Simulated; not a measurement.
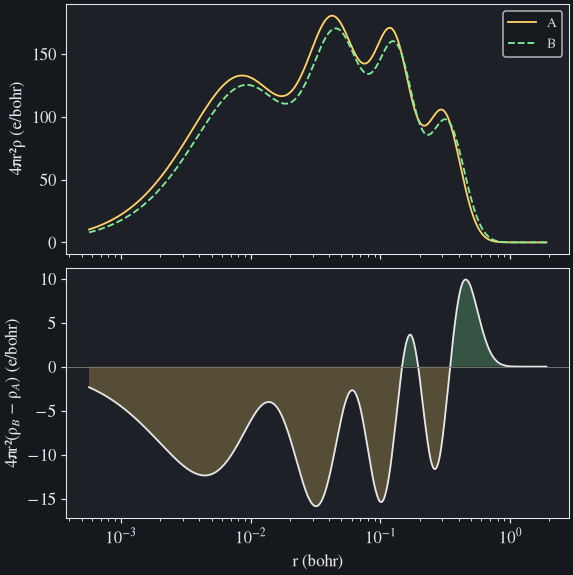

Two nuclei with the same 54 electrons, [Kr] 4d10 4f8 (high spin), were computed: Ra³⁴⁺; U³⁸⁺. Method: scalar-relativistic Kohn-Sham, SCAN, spin-polarised, spherical densities, finite nucleus; computed with the in-house radial solver.

The plot shows both radial densities and the radial density of run B less that of run A; on the logarithmic r axis, areas aren't charges.

Q: Assign A and B and describe the change of the density.

Answer: A is U³⁸⁺; B is Ra³⁴⁺. B holds 2.4 electrons more than A where the difference is positive (most at r = 0.45 bohr) and 2.4 electrons fewer where it is negative (most at r = 0.032 bohr), with no net change. The larger nuclear charge draws every shell in.

Of two timed runs behind this, the shorter needed 0.21 s of wall time and the longer 0.22 s, on one thread (processor not recorded).
